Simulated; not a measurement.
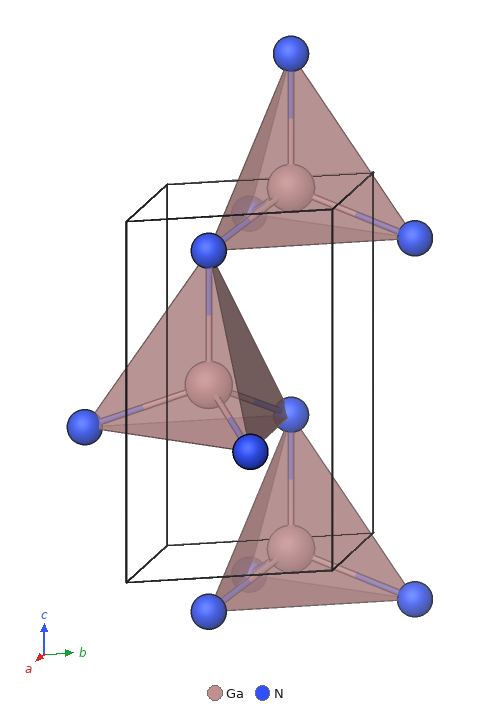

This polyhedral model is shown slightly off an axis. One conventional unit cell is framed, with atoms on its boundary repeated. Some atoms of the next cells are drawn as well.

GaN, space group P6_3mc (No. 186), a = 3.12 Å, b = 3.12 Å, c = 5.23 Å, α = 90.00°, β = 90.00°, γ = 120.00°.

Setup: unnamed code, DFT, r2SCAN, plane waves, PAW; a kinetic-energy cutoff of 500 eV, k-grid 9×9×4, no spin polarisation.

Question: Is it conducting or gapped at this level?

Answer: A semiconductor at this level, with a gap of 2.42 eV, direct.

Question: What is the clamped-ion dielectric constant?

Answer: ε∞ averages 5.3.

Origin of the cell: a structure type filled with these elements by a generator (whether the compound takes this form wasn't checked). The cell was then strained or its atoms displaced on purpose. The program was used for an electronic-structure calculation on it.

Timing: the run behind this (4 atoms in its input) needed 93 s of wall time on 2 threads of AMD EPYC 7R13 (Zen 3), with a peak memory of 1.4 GiB. The host was shared with other jobs. The program was a development build.
